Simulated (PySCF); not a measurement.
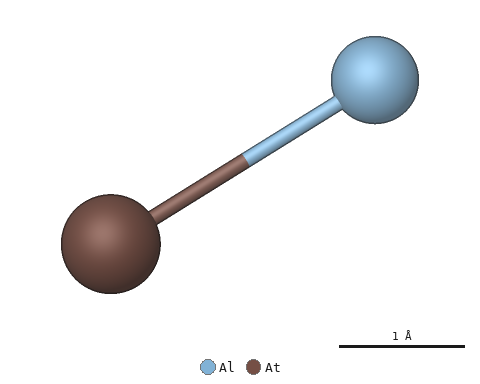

A diatomic species, drawn at its PBE0/cc-pVDZ(-PP) (UKS) bond length. The species has charge +1 and is a spin doublet. Singly occupied orbitals: σ↑. Program: PySCF 2.14.0; Al cc-pV(D+d)Z, At cc-pVDZ-PP with ECP60; scalar-relativistic core potentials.

Give the equilibrium distance, the harmonic wavenumber and the dissociation energy to ground-configuration atoms with BP86/cc-pVDZ(-PP) (UKS); CCSD(T)/cc-pVDZ(-PP) (UHF); CCSD/cc-pVDZ(-PP) (UHF); M06/cc-pVDZ(-PP) (UKS); MN15/cc-pVDZ(-PP) (UKS); PBE/cc-pVDZ(-PP) (UKS); PBE0/cc-pVDZ(-PP) (UKS); SCS-MP2/cc-pVDZ(-PP) (UHF); r2SCAN/cc-pVDZ(-PP) (UKS).

The species is AlAt(+).

```tsv
level	r_e (Å)	ω_e (cm⁻¹)	D_e (eV)
BP86/cc-pVDZ(-PP) (UKS)	2.536	320	1.24
CCSD(T)/cc-pVDZ(-PP) (UHF)	2.534	322	0.78
CCSD/cc-pVDZ(-PP) (UHF)	2.538	312	0.67
M06/cc-pVDZ(-PP) (UKS)	2.556	299	1.09
MN15/cc-pVDZ(-PP) (UKS)	2.527	306	0.94
PBE/cc-pVDZ(-PP) (UKS)	2.531	325	1.34
PBE0/cc-pVDZ(-PP) (UKS)	2.509	336	1.21
SCS-MP2/cc-pVDZ(-PP) (UHF)	2.512	351	0.71
r2SCAN/cc-pVDZ(-PP) (UKS)	2.504	346	1.40
```
